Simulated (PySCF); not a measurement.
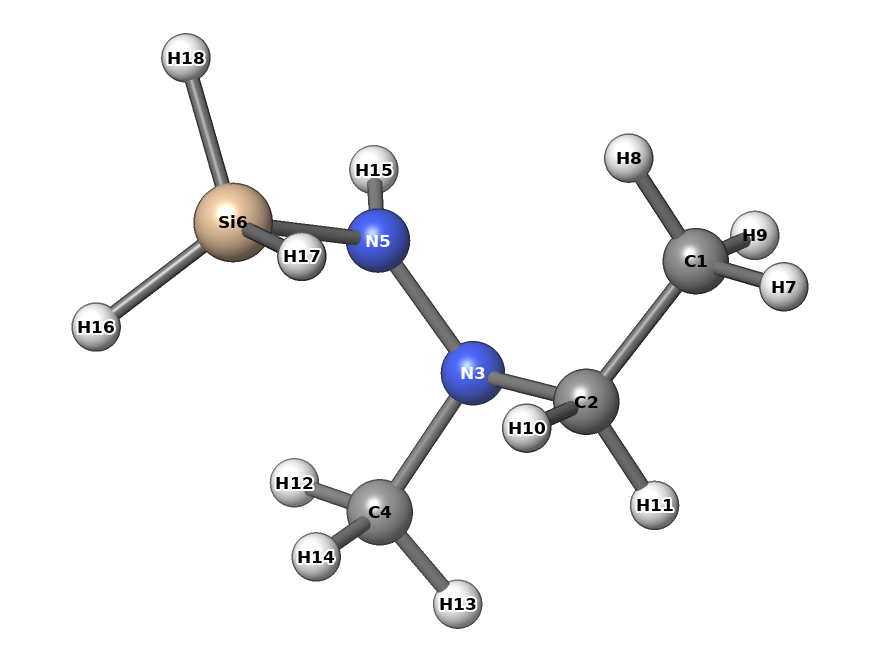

Computed geometry: GFN2-xTB optimisation. No frequency run is at hand to confirm it as a minimum. Electric field gradients from the ground-state density, PBE0/pcSseg-1 (PySCF 2.14.0), non-relativistic apart from any core potentials.

Give the largest field-gradient component, the quadrupole coupling constant and the asymmetry for 14N at N3 (Q = 20.44 mb), 14N at N5 (Q = 20.44 mb).

| atom | V_zz (a.u.) | e²qQ/h (MHz) | η |
| --- | --- | --- | --- |
| N3 | −1.501 | −7.21 | 0.41 |
| N5 | −1.286 | −6.18 | 0.56 |

The geometry is semi-empirical. Around Si such bond lengths and angles can be off by a tenth of an ångström or more and by several degrees, and values that hang on the shape move with them.

Timing: the PBE0/pcSseg-1 NMR shielding run behind this (18 atoms in its input) needed 72 s of wall time on one thread (processor not recorded).
